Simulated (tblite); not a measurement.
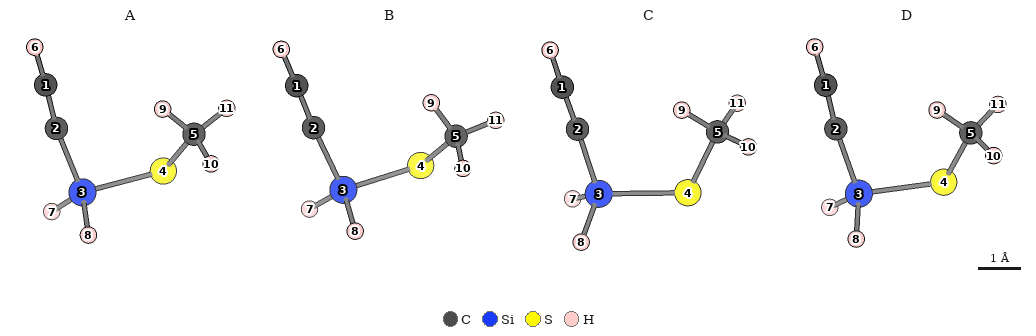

4 geometries from one relaxation of C₃H₆SSi, in shuffled order. A ball-and-stick model, seen at a tilt.

These are results of GFN2-xTB geometry optimisation, gas phase (tblite), not measurements. 

Question: Put them in the order of the run, from the start to the converged end.

Answer: C, D, A, B. They are steps 0, 55, 60, 110, at +19.4 kJ/mol, +5.35 kJ/mol, +2.38 kJ/mol relative to the last. S4 moves most after the best rigid fit: 0.95 Å. By element the largest moves are S 0.95 Å, H 0.87 Å, C 0.16 Å, Si 0.13 Å. Among the contacts that change: C5–H10 1.130 → 1.086 Å, C5–H9 1.116 → 1.086 Å, Si3–H7 1.471 → 1.452 Å, C2–Si3 1.831 → 1.848 Å. Bond angles that change, for instance: Si3–S4–C5 110.6° → 100.0°, H7–Si3–H8 107.8° → 115.6°, S4–C5–H11 113.0° → 106.9°. Among other motions, groups turn about S4–C5 by about 60°, Si3–S4 by about 50°. After 110 geometry steps the energy has fallen by 19.4 kJ/mol.

Cost: the GFN2-xTB geometry optimisation behind this (11 atoms in its input) took 1.6 s of wall time on one thread of Intel Xeon at 2.5 GHz, with a peak memory of 0.18 GiB. The host was shared with other jobs, which can slow a run.
